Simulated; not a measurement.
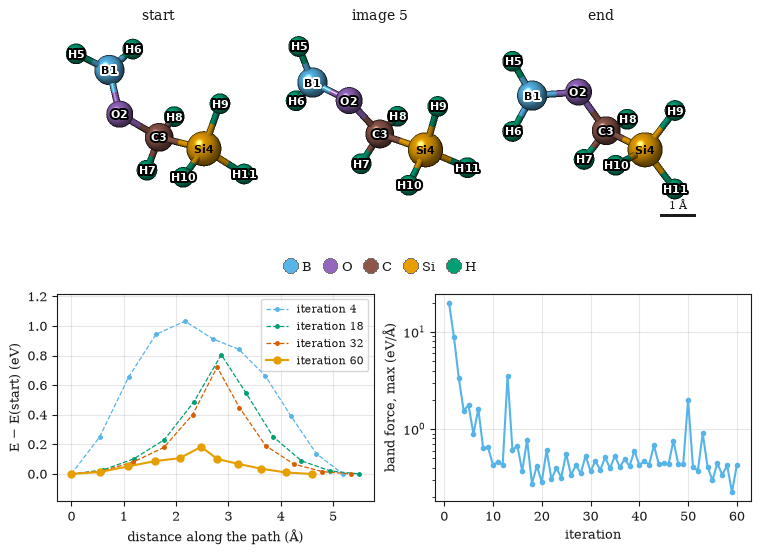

A search for the minimum-energy path of CH7BOSi by the nudged elastic band. Images are numbered from 0 (start) to 10 (end). The plot follows the band through its iterations. Style: ball-and-stick. Shown from a free direction.

These are results of RKS PBE-D4/6-31G*, not measurements. Set-up: 9 movable images; climbing image; force threshold 0.03 eV/Å; iteration limit 60; optimiser L-BFGS; starting path through a guess of the saddle point.

> How did the profile develop, and is the result final?

The result isn't final. The band hadn't converged when the run stopped after 60 iterations. The largest component of the band force went from 20 to 0.43 eV/Å. The barrier read from it is provisional, though the highest image hardly moved in the last two iterations. The first iteration put the highest image at 4.850 eV. The barrier is about 0.184 eV in both directions, with image 5 at the top; the ends have the same energy.

The PBE-D4/6-31G* path search behind this (11 atoms in its input) lasted 18 min of wall time on one thread (processor not recorded). Command: `dft run input.yaml --threads 1 --pin off --max-ram 2048MiB --backend cpu --events-out ev --progress --plain --runs-dir out`. The program was a development build.
